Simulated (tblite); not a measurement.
**Geometry relaxation, with input and output: C7H12OSSi**

The run: geometry relaxation of C7H12OSSi. Method and program: GFN2-xTB geometry optimisation, gas phase (tblite 0.8.0).

It belongs to a series of runs on one base structure; here: H on C replaced by COCH3.

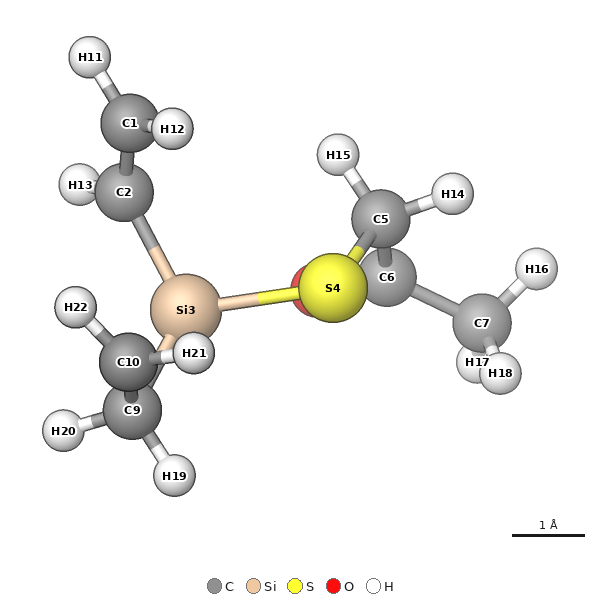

Figure 1. The starting structure (ball-and-stick view, seen at a tilt; atoms are numbered from 1 in the order of the input). Bond lengths as drawn: C–C 1.33 to 1.51 Å, C–H 1.07 to 1.10 Å, C–O 1.22 Å, C–S 1.80 Å, C–Si 1.76 to 1.86 Å and S–Si 2.16 Å.

Input:
```
{"job": {"kind": "relax", "xc": "GFN2-xTB", "basis": "xTB"}, "charge": 0, "multiplicity": 1}
C     -2.810900     0.835200    -0.788900
C     -2.119500    -0.296500    -0.757200
Si    -0.788100    -0.751800     0.463000
S      0.540800     0.934100     0.724900
C      1.281800     1.141800    -0.899400
C      2.207100    -0.008800    -1.234700
C      3.679800     0.198500    -0.961800
O      1.789100    -1.076800    -1.657800
C     -1.157900    -1.621600     1.943400
C     -2.016700    -0.518100     2.406400
H     -3.581700     0.991000    -1.551200
H     -2.676600     1.637500    -0.067000
H     -2.308100    -1.071900    -1.476100
H      1.855500     2.078100    -0.923600
H      0.515500     1.231200    -1.684600
H      4.043300     1.046200    -1.526900
H      4.236900    -0.694800    -1.251200
H      3.833200     0.366300     0.108900
H     -0.307800    -1.842700     2.588800
H     -1.668400    -2.574500     1.822200
H     -1.561800     0.407700     2.760800
H     -2.995900    -0.390700     1.961300
```

The first line tells a small driver script what to run in tblite; the rest is the geometry in Å.

Run as:
```bash
OMP_NUM_THREADS=1 python <driver script> task.json out
```

Output:
```
step      E/eV     max force
  0    -816.20408    4.766
  1    -816.53148    1.424
  2    -816.63648    1.053
  3    -816.71685    1.042
  4    -816.77541    0.713
  5    -816.83870    0.677
  6    -816.88646    1.072
  7    -816.96251    1.818
  8    -817.04552    1.648
  9    -817.19009    1.325
 10    -817.24970    1.012
 11    -817.27865    0.791
 12    -817.30963    0.422
 13    -817.33494    0.347
 14    -817.35328    0.316
 15    -817.36452    0.333
 16    -817.38803    0.349
 17    -817.40490    0.309
 18    -817.41928    0.284
 19    -817.43128    0.328
 20    -817.44734    0.333
 21    -817.46579    0.370
 22    -817.48241    0.407
 23    -817.49414    0.296
 24    -817.50474    0.293
 25    -817.51784    0.340
 26    -817.53560    0.407
 27    -817.55674    0.417
 28    -817.57694    0.327
 29    -817.59335    0.260
 30    -817.60579    0.233
 31    -817.61549    0.215
 32    -817.62325    0.214
 33    -817.62955    0.198
 34    -817.63339    0.166
 35    -817.63721    0.192
 36    -817.63971    0.126
 37    -817.64207    0.095
 38    -817.64322    0.078
 39    -817.64452    0.081
 40    -817.64563    0.078
 41    -817.64728    0.123
 42    -817.64891    0.131
 43    -817.65048    0.080
 44    -817.65205    0.096
 45    -817.65409    0.120
 46    -817.65691    0.188
 47    -817.66019    0.189
 48    -817.66322    0.137
 49    -817.66598    0.126
 50    -817.66905    0.173
 51    -817.67290    0.232
 52    -817.67682    0.195
 53    -817.67952    0.108
 54    -817.68100    0.079
 55    -817.68240    0.110
 56    -817.68451    0.143
 57    -817.68718    0.124
 58    -817.68998    0.110
 59    -817.69267    0.121
 60    -817.69548    0.122
 61    -817.69883    0.137
 62    -817.70273    0.154
 63    -817.70636    0.106
 64    -817.70897    0.132
 65    -817.71076    0.186
 66    -817.71262    0.132
 67    -817.71467    0.103
 68    -817.71711    0.124
 69    -817.71921    0.126
 70    -817.72267    0.175
 71    -817.72743    0.207
 72    -817.73413    0.181
 73    -817.74111    0.240
 74    -817.74614    0.291
 75    -817.75514    0.218
 76    -817.76345    0.190
 77    -817.77312    0.213
 78    -817.78360    0.296
 79    -817.79355    0.286
 80    -817.80144    0.235
 81    -817.80555    0.122
 82    -817.80774    0.191
 83    -817.80982    0.124
 84    -817.81297    0.130
 85    -817.81425    0.081
 86    -817.81610    0.090
 87    -817.81796    0.099
 88    -817.81955    0.101
 89    -817.82085    0.062
 90    -817.82163    0.062
 91    -817.82218    0.065
 92    -817.82278    0.065
 93    -817.82371    0.076
 94    -817.82499    0.079
 95    -817.82642    0.077
 96    -817.82760    0.058
 97    -817.82853    0.062
 98    -817.82929    0.058
 99    -817.82994    0.053
100    -817.83057    0.059
101    -817.83114    0.053
102    -817.83179    0.051
103    -817.83253    0.064
104    -817.83344    0.076
105    -817.83441    0.071
106    -817.83519    0.060
107    -817.83569    0.047
108    -817.83607    0.043
109    -817.83643    0.041
110    -817.83684    0.040
111    -817.83733    0.050
112    -817.83790    0.048
113    -817.83847    0.051
114    -817.83893    0.036
115    -817.83925    0.044
116    -817.83949    0.044
117    -817.83971    0.032
118    -817.83994    0.031
119    -817.84016    0.041
120    -817.84038    0.050
121    -817.84066    0.036
122    -817.84103    0.043
123    -817.84143    0.045
124    -817.84180    0.039
125    -817.84214    0.040
126    -817.84257    0.046
127    -817.84320    0.075
128    -817.84409    0.096
129    -817.84515    0.082
130    -817.84612    0.068
131    -817.84669    0.088
132    -817.84753    0.131
133    -817.84865    0.080
134    -817.85038    0.068
135    -817.85208    0.092
136    -817.85352    0.090
137    -817.85467    0.126
138    -817.85636    0.129
139    -817.85754    0.114
140    -817.85913    0.074
141    -817.86020    0.067
142    -817.86165    0.070
143    -817.86257    0.066
144    -817.86336    0.097
145    -817.86402    0.098
146    -817.86511    0.083
147    -817.86639    0.056
148    -817.86694    0.056
149    -817.86740    0.056
150    -817.86801    0.076
151    -817.86867    0.054
152    -817.86908    0.047
153    -817.86938    0.062
154    -817.86962    0.039
155    -817.86989    0.041
156    -817.87013    0.039
157    -817.87037    0.042
158    -817.87058    0.039
159    -817.87084    0.050
160    -817.87119    0.063
161    -817.87165    0.062
162    -817.87210    0.050
163    -817.87243    0.037
164    -817.87266    0.037
165    -817.87287    0.035
166    -817.87308    0.028
167    -817.87324    0.027
168    -817.87333    0.014
169    -817.87339    0.011
170    -817.87343    0.010
171    -817.87345    0.009
```

Trajectory as extended XYZ (Å, eV, eV/Å), 5 of the 172 frames kept, from step=0 to step=171:
```
22
Properties=species:S:1:pos:R:3:forces:R:3 step=0 energy=-816.20408
C    -2.8109    0.8352   -0.7889   -0.3870   0.1330  -0.3150
C    -2.1195   -0.2965   -0.7572   -0.2650   0.0720   0.0040
Si   -0.7881   -0.7518    0.4630    1.2220   2.1190  -3.1230
S     0.5408    0.9341    0.7249    0.0090   0.3120   0.5940
C     1.2818    1.1418   -0.8994    0.5570   0.1680  -1.3150
C     2.2071   -0.0088   -1.2347   -0.0870  -1.0960  -0.1270
C     3.6798    0.1985   -0.9618   -0.2130  -0.2660   0.1950
O     1.7891   -1.0768   -1.6578    0.0140   0.9650   0.4220
C    -1.1579   -1.6216    1.9434   -0.8460  -2.5100   3.9620
C    -2.0167   -0.5181    2.4064    0.4880   0.6790  -1.0280
H    -3.5817    0.9910   -1.5512    0.3440   0.0580   0.3380
H    -2.6766    1.6375   -0.0670    0.0520  -0.2510  -0.2450
H    -2.3081   -1.0719   -1.4761   -0.2610  -0.0400  -0.3790
H     1.8555    2.0781   -0.9236   -0.1860  -0.1480   0.4050
H     0.5155    1.2312   -1.6846   -0.0780  -0.2010   0.3680
H     4.0433    1.0462   -1.5269    0.0710   0.1970   0.0280
H     4.2369   -0.6948   -1.2512   -0.1190   0.0990   0.0020
H     3.8332    0.3663    0.1089   -0.0740   0.1350  -0.2210
H    -0.3078   -1.8427    2.5888    0.0310   0.2920   0.0290
H    -1.6684   -2.5745    1.8222   -0.2410   0.1270  -0.1130
H    -1.5618    0.4077    2.7608   -0.1420  -0.5830   0.1680
H    -2.9959   -0.3907    1.9613    0.1140  -0.2610   0.3520
22
Properties=species:S:1:pos:R:3:forces:R:3 step=43 energy=-817.65048
C    -2.8358    0.9110   -1.1250    0.0280  -0.0150   0.0300
C    -1.9989   -0.0676   -0.8145    0.0450  -0.0530   0.0260
Si   -0.9961   -0.1701    0.7769    0.0090   0.0060  -0.0790
S     0.7313    1.1361    0.8226    0.0320   0.0470   0.0500
C     1.2357    1.1390   -0.9397    0.0050  -0.0060  -0.0060
C     2.0846   -0.0841   -1.1887    0.0030  -0.0420  -0.0090
C     3.5559    0.1108   -0.9399   -0.0230   0.0000  -0.0120
O     1.5903   -1.1268   -1.5373   -0.0010  -0.0280   0.0410
C    -1.0205   -1.6782    1.8991    0.0220  -0.0400  -0.0220
C    -1.8255   -0.4754    2.4364   -0.0420   0.0380  -0.0160
H    -3.3987    0.9073   -2.0458    0.0050   0.0100  -0.0210
H    -3.0031    1.7532   -0.4755    0.0130   0.0410   0.0370
H    -1.8839   -0.8874   -1.5116    0.0450  -0.0240  -0.0060
H     1.7969    2.0571   -1.0930   -0.0410   0.0570   0.0240
H     0.3316    1.1220   -1.5456   -0.0090   0.0300  -0.0320
H     3.9288    0.9124   -1.5759   -0.0120  -0.0110   0.0170
H     4.1083   -0.8022   -1.1504   -0.0640   0.0020   0.0410
H     3.7108    0.4063    0.0973   -0.0350  -0.0100  -0.0330
H    -0.1582   -1.9540    2.4895    0.0170  -0.0020  -0.0550
H    -1.6021   -2.5432    1.6156    0.0010  -0.0070   0.0320
H    -1.4650   -0.0340    3.3546   -0.0010  -0.0050  -0.0580
H    -2.8968   -0.6126    2.4500    0.0040   0.0110   0.0530
22
Properties=species:S:1:pos:R:3:forces:R:3 step=86 energy=-817.81610
C    -2.6943    0.8980   -1.2231    0.0050  -0.0270   0.0110
C    -1.9203   -0.1304   -0.9119    0.0250  -0.0180  -0.0010
Si   -0.8622   -0.1768    0.6383   -0.0140  -0.0060   0.0190
S     0.3716    1.5994    0.7863    0.0390  -0.0280   0.0060
C     1.1854    1.4164   -0.8529   -0.0020  -0.0640   0.0410
C     1.7527    0.0304   -0.8469    0.0230  -0.0290  -0.0130
C     3.2448   -0.1072   -0.8773   -0.0010   0.0050   0.0360
O     1.0065   -0.9279   -0.7472   -0.0450   0.0740  -0.0250
C    -0.6779   -1.6476    1.7958   -0.0100  -0.0200   0.0170
C    -1.6755   -0.5933    2.2968    0.0240  -0.0110  -0.0310
H    -3.2739    0.9305   -2.1334   -0.0090   0.0010   0.0050
H    -2.7850    1.7508   -0.5687    0.0100   0.0130  -0.0490
H    -1.8507   -0.9744   -1.5854   -0.0190   0.0190   0.0040
H     1.9289    2.2059   -0.9441   -0.0370  -0.0820   0.0080
H     0.4067    1.5164   -1.6114    0.0320   0.0330   0.0280
H     3.6526    0.3909   -1.7570   -0.0260  -0.0190   0.0700
H     3.5285   -1.1585   -0.8785   -0.0330   0.0640  -0.0180
H     3.6572    0.3741    0.0108   -0.0120   0.0130  -0.0640
H     0.1988   -1.8002    2.4071    0.0270   0.0120  -0.0540
H    -1.1107   -2.5838    1.4729    0.0460   0.0390   0.0350
H    -1.3866   -0.0819    3.2034   -0.0260  -0.0010  -0.0170
H    -2.7069   -0.9113    2.3256    0.0040   0.0320  -0.0090
22
Properties=species:S:1:pos:R:3:forces:R:3 step=128 energy=-817.84409
C    -2.6427    0.9038   -1.3372    0.0180   0.0090  -0.0200
C    -2.0151   -0.1761   -0.8981   -0.0170  -0.0060   0.0080
Si   -0.8957   -0.1740    0.6037   -0.0180   0.0070   0.0090
S     0.2887    1.6159    0.8377    0.0430   0.0300  -0.0410
C     1.2039    1.4922   -0.7593   -0.0520   0.0370   0.0720
C     1.6610    0.0756   -0.8509    0.0370   0.0470  -0.0220
C     3.1357   -0.1769   -0.8524    0.0200  -0.0040   0.0040
O     0.8338   -0.8239   -0.8480    0.0010  -0.0300   0.0310
C    -0.5319   -1.5942    1.7832    0.0000  -0.0360  -0.0130
C    -1.6310   -0.6571    2.2856    0.0100   0.0300  -0.0180
H    -3.2605    0.8956   -2.2219   -0.0120  -0.0170  -0.0090
H    -2.5643    1.8514   -0.8275    0.0130  -0.0040  -0.0110
H    -2.1119   -1.1098   -1.4360   -0.0240   0.0360   0.0170
H     2.0086    2.2217   -0.7238    0.0110  -0.0390  -0.0310
H     0.4935    1.7338   -1.5504   -0.0110  -0.0020   0.0070
H     3.5798    0.2365   -1.7579   -0.0140   0.0120   0.0310
H     3.3345   -1.2448   -0.8077    0.0010   0.0140   0.0070
H     3.5887    0.3235    0.0032   -0.0110  -0.0220  -0.0280
H     0.3830   -1.5931    2.3559    0.0190  -0.0270   0.0090
H    -0.8351   -2.5909    1.5077   -0.0140  -0.0290   0.0000
H    -1.4058   -0.1188    3.1939   -0.0160   0.0260  -0.0270
H    -2.6276   -1.0710    2.2992    0.0150  -0.0330   0.0220
22
Properties=species:S:1:pos:R:3:forces:R:3 step=171 energy=-817.87345
C    -2.4671    0.8972   -1.5039    0.0030  -0.0080  -0.0020
C    -2.1582   -0.1703   -0.7835   -0.0010  -0.0010  -0.0020
Si   -0.9332   -0.1668    0.6273   -0.0030  -0.0010   0.0070
S     0.2425    1.6324    0.8382   -0.0010  -0.0010   0.0020
C     1.1466    1.5174   -0.7623   -0.0030  -0.0020   0.0030
C     1.6192    0.1056   -0.8515    0.0000  -0.0030   0.0020
C     3.0964   -0.1294   -0.8054    0.0020   0.0020   0.0000
O     0.8008   -0.8014   -0.8637    0.0030  -0.0020   0.0000
C    -0.5068   -1.6353    1.7305    0.0010  -0.0010   0.0010
C    -1.5593   -0.7091    2.3349    0.0010   0.0010  -0.0020
H    -3.1731    0.8600   -2.3190   -0.0010   0.0000   0.0030
H    -2.0328    1.8639   -1.3033    0.0020   0.0040  -0.0030
H    -2.6289   -1.1162   -1.0115    0.0020   0.0070  -0.0020
H     1.9481    2.2501   -0.7391   -0.0010   0.0020   0.0000
H     0.4300    1.7463   -1.5510    0.0010   0.0030  -0.0040
H     3.5865    0.3982   -1.6213   -0.0010  -0.0040  -0.0040
H     3.3128   -1.1925   -0.8669   -0.0020   0.0030  -0.0030
H     3.4856    0.2690    0.1312   -0.0010   0.0010   0.0000
H     0.4450   -1.6756    2.2387   -0.0020   0.0000   0.0030
H    -0.8456   -2.6147    1.4328   -0.0010   0.0010   0.0000
H    -1.2671   -0.1846    3.2318    0.0000  -0.0020  -0.0020
H    -2.5518   -1.1246    2.4164    0.0020  -0.0010   0.0000
```

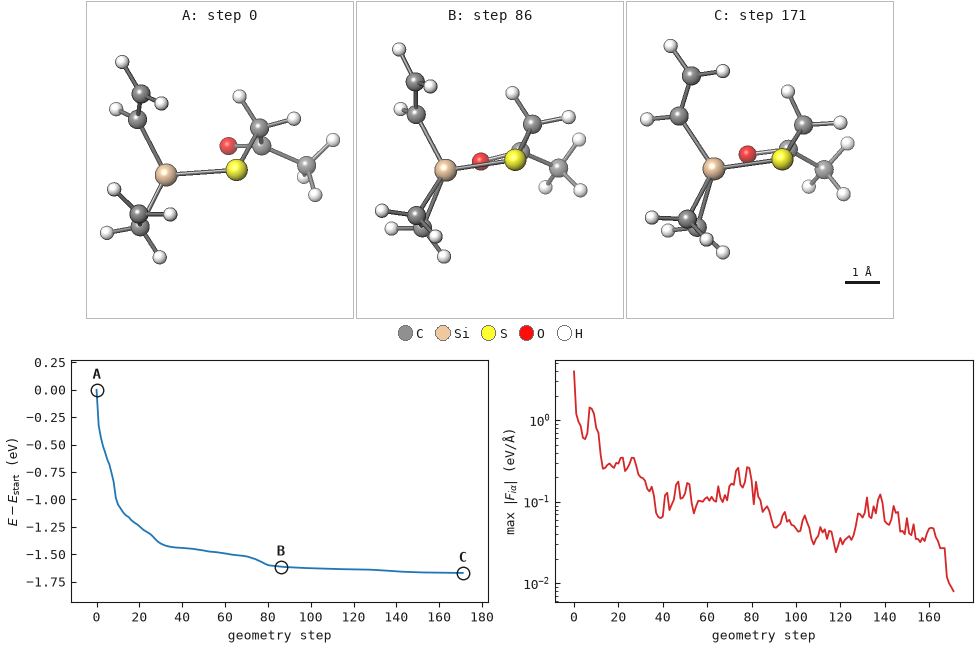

Figure 2. Frames of the relaxation (ball-and-stick view, seen at a tilt) above the curves, on which the letters mark them (steps are counted from 0).

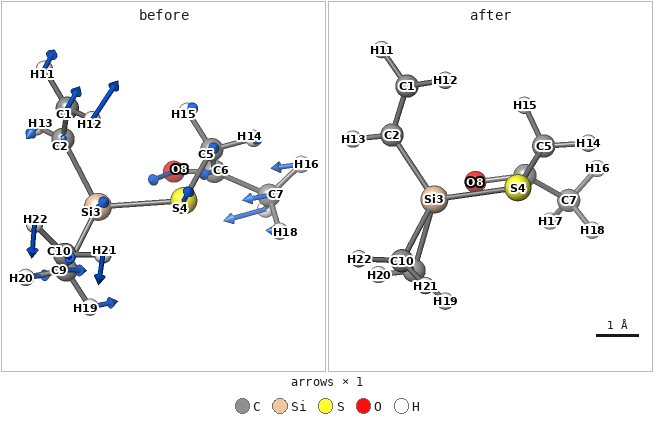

Figure 3. Before (left) and after (right) the relaxation, at one scale (ball-and-stick view, seen at a tilt). The blue arrows give the displacements, at true length. The largest move after the best rigid fit is that of H12, 1.43 Å. Largest moves by element: H 1.43 Å, O 1.30 Å, C 0.81 Å, S 0.77 Å, Si 0.63 Å. Among the contacts that change: Si3–C10 2.311 → 1.898 Å, Si3–C9 1.756 → 1.886 Å, C9–C10 1.473 → 1.527 Å, S4–C5 1.797 → 1.842 Å. Among the angles that change: Si3–C9–C10 91.0° → 66.6°, H19–C9–H20 104.7° → 111.9°, C2–Si3–S4 109.1° → 115.6°. After 171 geometry steps the energy has fallen by 1.669 eV. The largest force component goes from 4 to 0.008 eV/Å. (Atoms are counted from 1 in the order of the input.)

Key numbers:

- outcome: converged
- total energy: −817.8734 eV
- hardware: 1 CPU thread, shared host
- wall time: 7.1 s
- peak memory: 0.18 GiB

Hardware used: one thread of Intel Xeon at 2.5 GHz. The machine was shared with other jobs.
